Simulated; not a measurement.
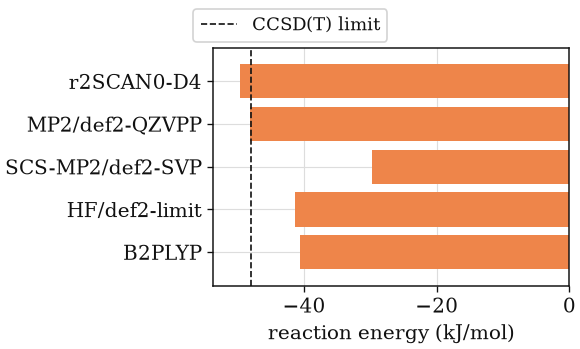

Electronic reaction energy of C₂H₇GaO (C[O][GaH][CH3]) + CH₄Se (C[SeH]) → C₂H₇GaSe ([CH3][GaH][Se]C) + CH₄O (CO) (SMILES in brackets) at several levels (functionals in def2-TZVPP unless a basis is named), isolated molecules at PBE0-D4 triple-zeta geometries, minima by their frequencies, no zero-point or thermal terms. The line is frozen-core CCSD(T) at the basis limit (MP2 extrapolated from triple and quadruple zeta, plus CCSD(T) less MP2 in a smaller set). B2PLYP holds a correlation term that converges slowly with the basis, so part of the distance to the limit is basis error. No dispersion term is added to B2PLYP. The distance of MP2/def2-QZVPP and SCS-MP2/def2-SVP to the limit includes basis error. The limit lies 5.5 kJ/mol from CCSD(T)/def2-TZVPP, so the line itself is uncertain by a part of that.

### What do zero-point energy and temperature add?

Zero-point change 8.4 kJ/mol; at 298.15 K and 1 bar the CCSD(T) limit plus thermal terms gives an enthalpy of reaction of −38.3 and a free energy of −41.7 kJ/mol (harmonic PBE0-D4 modes, ideal gas).

### Give the values.

```tsv
level	kJ/mol	less CCSD(T) limit
r2SCAN0-D4	−49.7	−1.7
MP2/def2-QZVPP	−48.2	−0.2
SCS-MP2/def2-SVP	−29.7	18.3
HF/def2-limit	−41.3	6.7
B2PLYP	−40.5	7.4
CCSD(T) limit	−48.0	0.0
```

Known limits of this run: no scalar relativity up to krypton; outer-core shells are correlated without core-valence functions, which makes the correlated values less sure; one conformer of each flexible molecule.
